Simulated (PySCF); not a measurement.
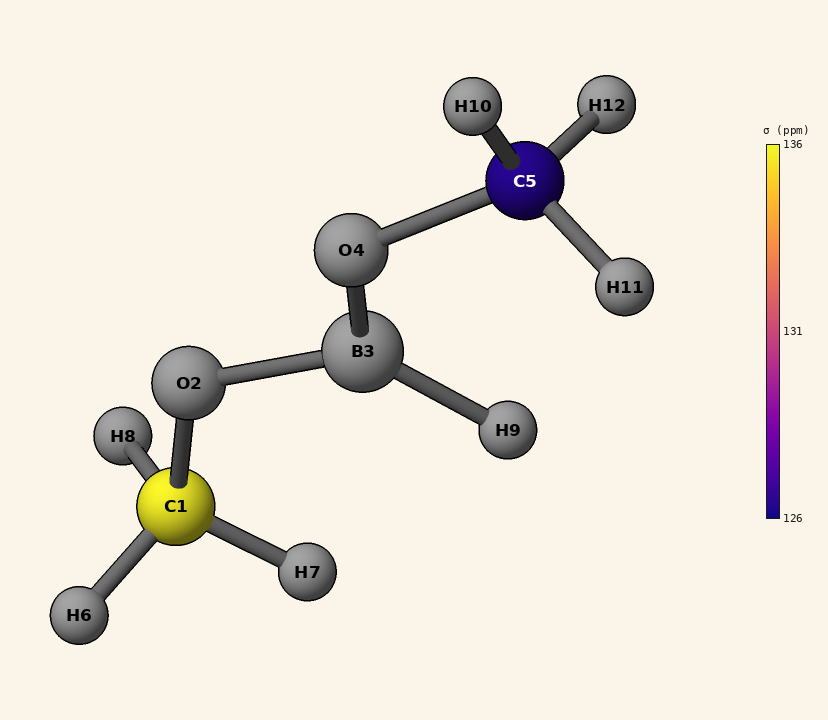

Atoms are coloured by their isotropic NMR shieldings (C only, the others grey). Geometry: a frame of a GFN2-xTB molecular-dynamics simulation, not a minimum. Properties computed with GIAO PBE0/pcSseg-1 NMR shielding, non-relativistic, gas phase (PySCF 2.14.0).

Give the isotropic NMR shieldings of the C atoms atom by atom.

| atom | σ (ppm) |
| --- | --- |
| C1 | 135.7 |
| C5 | 126.4 |

Time and hardware: the PBE0/pcSseg-1 NMR shielding run behind this (12 atoms in its input) took 19 s on one thread (processor not recorded).
